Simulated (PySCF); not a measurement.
| atom | x (Å) | y (Å) | z (Å) |
| --- | --- | --- | --- |
| B | -2.8749 | -0.8612 | 0.9729 |
| P | -1.8470 | -0.4786 | -0.5976 |
| C | -1.1489 | 1.1754 | -0.7153 |
| C | 0.1667 | 1.4133 | -0.6855 |
| C | 1.2633 | 0.3892 | -0.5927 |
| C | 1.9160 | 0.4825 | 0.7704 |
| C | 3.1867 | 0.8241 | 0.9809 |
| C | 0.8498 | -1.0336 | -0.8459 |
| C | -0.3998 | -1.5075 | -0.8858 |
| H | -2.0824 | -0.6913 | 1.8883 |
| H | -3.7906 | -0.0506 | 0.9376 |
| H | -3.2320 | -2.0215 | 0.8226 |
| H | -2.5860 | -0.6105 | -1.8052 |
| H | -1.8590 | 2.0077 | -0.7394 |
| H | 0.5139 | 2.4527 | -0.6888 |
| H | 2.0355 | 0.6538 | -1.3383 |
| H | 1.2574 | 0.2435 | 1.6140 |
| H | 3.5991 | 0.8741 | 1.9917 |
| H | 3.8611 | 1.0660 | 0.1528 |
| H | 1.6826 | -1.7352 | -0.9673 |
| H | -0.5792 | -2.5764 | -1.0368 |

Geometry: PBE0-D3(BJ)/def2-SVP.

Computed with PBE0/pcSseg-1, SCF density, gas phase, non-relativistic in PySCF 2.14.0.

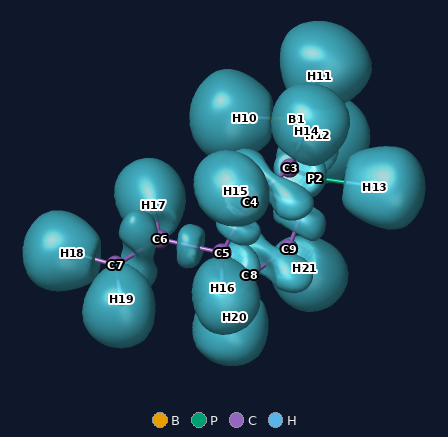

C7H12BP. Isosurface of the electron localisation function at 0.75 (cyan), seen at an oblique angle. Core shells and regions of very low density are left out.

Q: Where are the electrons localised?

A: The surface consists of one region between bonded B–P atoms (shared pairs), six regions between bonded C–C atoms (shared pairs), two regions between bonded C–P atoms (shared pairs) and twelve regions around hydrogen nuclei.

Values along some short contacts:
C–C (1.33 Å): the ELF peaks at about 0.95 between the atoms: a short, multiple covalent bond. C–P (1.80 Å): the ELF peaks at about 0.95 between the atoms: a shared electron pair.

The PBE0/pcSseg-1 NMR shielding run behind this (21 atoms in its input) took 50 s of wall time on one thread of Arm Neoverse V2, with a peak memory of 1.1 GiB. The host was shared with other jobs.
